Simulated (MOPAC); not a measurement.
**C6H14O4W (SMILES CC(C)[O][W](=[O])(=[O])[O]C(C)C): PM6-DH2X**

What is the electrostatic solvation energy at fixed shape (COSMO, water) of C6H14O4W at PM6-DH2X? 

The calculation is run with MOPAC 23.2.5.

4 further runs of the same task are left out: 2 that didn't finish, 2 set aside as unsound or not needed.

### Step 1. The structure to begin with

C6H14O4W has 25 atoms, charge 0, and is taken as a singlet. SMILES: `CC(C)[O][W](=[O])(=[O])[O]C(C)C`. Geometry: a GFN2-xTB relaxation, a rough one for these elements and not checked as a minimum. This is one conformer, not always the lowest.

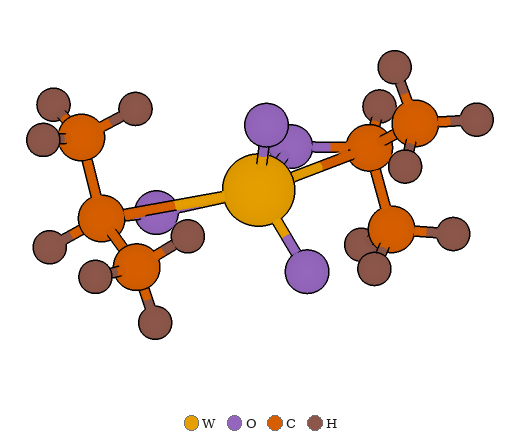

Viewed from a chosen angle; tungsten amber, oxygen purple, carbon orange, hydrogen brown.

### Step 2. Energy and gradient at PM6-DH2X

Contents of mol.xyz:

```xyz
25

W      0.140260    -0.000540     0.103310
O      0.200420    -0.659760     1.664310
O      1.647490     0.657510    -0.309120
O     -1.256480     1.235110    -0.032420
C     -1.036900     2.563810     0.357180
C     -0.205240     3.271080    -0.719110
C     -0.287270     2.547630     1.703700
H     -2.015140     3.067130     0.476490
H      0.701670     2.672500    -0.881820
H      0.069410     4.275970    -0.409040
H     -0.766770     3.328490    -1.650210
H     -0.862640     1.961420     2.428540
H      0.698370     2.059620     1.549130
H     -0.142390     3.554440     2.092180
O     -0.412910    -1.234230    -1.189370
C      0.024360    -2.563150    -1.098480
C     -0.749700    -3.270170     0.020160
C      1.534580    -2.548340    -0.791700
H     -0.158630    -3.066000    -2.067070
H     -0.631110    -2.671090     0.933710
H     -0.370210    -4.274640     0.188760
H     -1.807060    -3.328390    -0.233510
H      2.051690    -1.963640    -1.559420
H      1.686230    -2.059570     0.193800
H      1.947970    -3.555200    -0.770020
```

Contents of mopac_ase.py:

```python
from ase.calculators.mopac import MOPAC
from ase.io import read

mol = read("mol.xyz")
calc = MOPAC(label="job", method="PM6-DH2X", task="1SCF GRADIENTS PL ITRY=300 BONDS SHIFT=5 AUX(PRECISION=9) THREADS=1")
mol.calc = calc
energy = mol.get_potential_energy()
print("energy / eV: %.6f" % energy)
print("forces (eV/A):")
for sym, f in zip(mol.get_chemical_symbols(), mol.get_forces()):
    print(f"{sym:2s} {f[0]:10.5f} {f[1]:10.5f} {f[2]:10.5f}")
print("dipole (e A):", mol.get_dipole_moment().round(4))
homo, lumo = calc.get_homo_lumo_levels()
print(f"HOMO {homo:.3f} eV, LUMO {lumo:.3f} eV, gap {lumo - homo:.3f} eV")
print("heat of formation (kcal/mol): %.4f" % (calc.get_final_heat_of_formation() / 0.0433641153))
```

On the command line:

```console
$ export ASE_MOPAC_COMMAND="mopac PREFIX.mop > /dev/null 2>&1"
$ python mopac_ase.py
```

Log:

```text
energy / eV: -8.457521
forces (eV/A):
W    -1.25330   -0.00671   -0.92355
O    -0.17293   -1.58463    3.31882
O     3.11589    1.58072   -1.16631
O    -1.07290    0.29921   -0.37219
C    -0.11244    1.86451    0.50035
C    -0.35457   -0.03089    0.11437
C    -0.29991    0.17309   -0.21381
H    -0.38307   -0.14925   -0.06770
H     0.29833    0.21761   -0.31068
H     0.12052    0.11710   -0.02834
H     0.06000    0.01023   -0.20499
H     0.10010   -0.03273    0.19235
H     0.15485    0.25550    0.44764
H     0.09447    0.00671    0.07172
O    -0.67014   -0.28681   -0.89884
C     0.43491   -1.86378   -0.25610
C    -0.00017    0.02850   -0.37465
C    -0.29986   -0.17359   -0.21619
H    -0.17983    0.14896   -0.34279
H    -0.20543   -0.21964    0.37635
H     0.00739   -0.11730    0.12355
H    -0.17466   -0.01060    0.11958
H     0.22182    0.04111    0.02378
H     0.47475   -0.25436    0.01991
H     0.09618   -0.01298    0.06771
dipole (e A): [-0.2017  0.0008 -0.1478]
HOMO -9.755 eV, LUMO 0.337 eV, gap 10.092 eV
heat of formation (kcal/mol): -195.0350
```

The calculator wrote job.mop:

```
PM6-DH2X 1SCF GRADIENTS PL ITRY=300 BONDS SHIFT=5 AUX(PRECISION=9) THREADS=1 DISP RELSCF=0.0001 
Title: ASE calculation

 W  0.14026 1 -0.00054 1 0.10331 1
 O  0.20042 1 -0.65976 1 1.66431 1
 O  1.64749 1 0.65751 1 -0.30912 1
 O  -1.25648 1 1.23511 1 -0.03242 1
 C  -1.0369 1 2.56381 1 0.35718 1
 C  -0.20524 1 3.27108 1 -0.71911 1
 C  -0.28727 1 2.54763 1 1.7037 1
 H  -2.01514 1 3.06713 1 0.47649 1
 H  0.70167 1 2.6725 1 -0.88182 1
 H  0.06941 1 4.27597 1 -0.40904 1
 H  -0.76677 1 3.32849 1 -1.65021 1
 H  -0.86264 1 1.96142 1 2.42854 1
 H  0.69837 1 2.05962 1 1.54913 1
 H  -0.14239 1 3.55444 1 2.09218 1
 O  -0.41291 1 -1.23423 1 -1.18937 1
 C  0.02436 1 -2.56315 1 -1.09848 1
 C  -0.7497 1 -3.27017 1 0.02016 1
 C  1.53458 1 -2.54834 1 -0.7917 1
 H  -0.15863 1 -3.066 1 -2.06707 1
 H  -0.63111 1 -2.67109 1 0.93371 1
 H  -0.37021 1 -4.27464 1 0.18876 1
 H  -1.80706 1 -3.32839 1 -0.23351 1
 H  2.05169 1 -1.96364 1 -1.55942 1
 H  1.68623 1 -2.05957 1 0.1938 1
 H  1.94797 1 -3.5552 1 -0.77002 1
```

Wall time 0.99 s (1 thread of Arm Neoverse N1, shared host).

### Step 3. Energy and forces at PM6-DH2X (COSMO water)

mol.xyz is that of step 2.

Contents of mopac_ase.py:

```python
from ase.calculators.mopac import MOPAC
from ase.io import read

molecule = read("mol.xyz")
pm = MOPAC(label="job", method="PM6-DH2X", task="1SCF GRADIENTS EPS=78.4 PL BONDS SHIFT=5 ITRY=300 AUX(PRECISION=6) THREADS=1")
molecule.calc = pm
e = molecule.get_potential_energy()
print(f"heat of formation: {e:.6f} eV")
print("forces (eV/A):")
for sym, f in zip(molecule.get_chemical_symbols(), molecule.get_forces()):
    print(f"{sym:2s} {f[0]:10.5f} {f[1]:10.5f} {f[2]:10.5f}")
print("dipole (e A):", molecule.get_dipole_moment().round(4))
```

On the command line:

```console
$ export ASE_MOPAC_COMMAND="mopac PREFIX.mop > /dev/null 2>&1"
$ python mopac_ase.py
```

Log:

```text
heat of formation: -8.690094 eV
forces (eV/A):
W    -1.29873    0.00129   -0.96046
O    -0.16216   -1.59912    3.42603
O     3.21397    1.59045   -1.18790
O    -1.10557    0.01051   -0.47228
C    -0.02568    2.17998    0.60621
C    -0.36266   -0.17007    0.11310
C    -0.31561    0.04774   -0.30738
H    -0.40644   -0.14729   -0.06521
H     0.28536    0.25570   -0.31314
H     0.12090    0.15040   -0.00849
H     0.05351    0.03330   -0.22204
H     0.08202   -0.01450    0.21965
H     0.17025    0.27282    0.45639
H     0.09511    0.03840    0.07743
O    -0.77855   -0.00278   -0.90446
C     0.56033   -2.17921   -0.20433
C    -0.00251    0.16843   -0.38252
C    -0.39086   -0.04381   -0.20528
H    -0.18401    0.14729   -0.36614
H    -0.21241   -0.25672    0.36546
H     0.02622   -0.15060    0.11805
H    -0.19255   -0.03442    0.11809
H     0.24097    0.01972   -0.00036
H     0.48695   -0.27215    0.03296
H     0.10214   -0.04535    0.06662
dipole (e A): [-0.2192 -0.0017 -0.1555]
```

The calculator wrote job.mop:

```
PM6-DH2X 1SCF GRADIENTS EPS=78.4 PL BONDS SHIFT=5 ITRY=300 AUX(PRECISION=6) THREADS=1 DISP RELSCF=0.0001 
Title: ASE calculation

 W  0.14026 1 -0.00054 1 0.10331 1
 O  0.20042 1 -0.65976 1 1.66431 1
 O  1.64749 1 0.65751 1 -0.30912 1
 O  -1.25648 1 1.23511 1 -0.03242 1
 C  -1.0369 1 2.56381 1 0.35718 1
 C  -0.20524 1 3.27108 1 -0.71911 1
 C  -0.28727 1 2.54763 1 1.7037 1
 H  -2.01514 1 3.06713 1 0.47649 1
 H  0.70167 1 2.6725 1 -0.88182 1
 H  0.06941 1 4.27597 1 -0.40904 1
 H  -0.76677 1 3.32849 1 -1.65021 1
 H  -0.86264 1 1.96142 1 2.42854 1
 H  0.69837 1 2.05962 1 1.54913 1
 H  -0.14239 1 3.55444 1 2.09218 1
 O  -0.41291 1 -1.23423 1 -1.18937 1
 C  0.02436 1 -2.56315 1 -1.09848 1
 C  -0.7497 1 -3.27017 1 0.02016 1
 C  1.53458 1 -2.54834 1 -0.7917 1
 H  -0.15863 1 -3.066 1 -2.06707 1
 H  -0.63111 1 -2.67109 1 0.93371 1
 H  -0.37021 1 -4.27464 1 0.18876 1
 H  -1.80706 1 -3.32839 1 -0.23351 1
 H  2.05169 1 -1.96364 1 -1.55942 1
 H  1.68623 1 -2.05957 1 0.1938 1
 H  1.94797 1 -3.5552 1 -0.77002 1
```

Wall time 1 s (1 thread of Arm Neoverse N1, shared host).

### Step 4. What came out

Level: PM6-DH2X.

| quantity | value |
| --- | --- |
| gas phase: total energy | -83.13748 Eh |
| gas phase: dipole moment | 1.20 D |
| gas phase: HOMO energy | -9.76 eV |
| gas phase: LUMO energy | 0.34 eV |
| gas phase: HOMO–LUMO gap | 10.09 eV |
| gas phase: dispersion energy | -8.70 kJ/mol |
| gas phase: heat of formation at this unrelaxed shape | -195.0 kcal/mol |
| gas phase: largest force on an atom | 3.683 eV/Å |
| COSMO, water: total energy | -83.14603 Eh |
| COSMO, water: dipole moment | 1.29 D |
| COSMO, water: HOMO energy | -10.11 eV |
| COSMO, water: LUMO energy | 0.07 eV |
| COSMO, water: HOMO–LUMO gap | 10.18 eV |
| COSMO, water: dispersion energy | -8.70 kJ/mol |
| COSMO, water: heat of formation at this unrelaxed shape | -200.4 kcal/mol |
| COSMO, water: largest force on an atom | 3.784 eV/Å |
| energy change from gas to solvent at fixed shape | -0.233 eV |

**Reading.** The solvent model (COSMO, water) lowers the energy by 0.23 eV (−22.4 kJ/mol) at the same shape. It holds the electrostatic part alone, without cavity or dispersion terms. The largest force (gas phase) is 3.68 eV/Å: the shape isn't a stationary point for this species at this level.
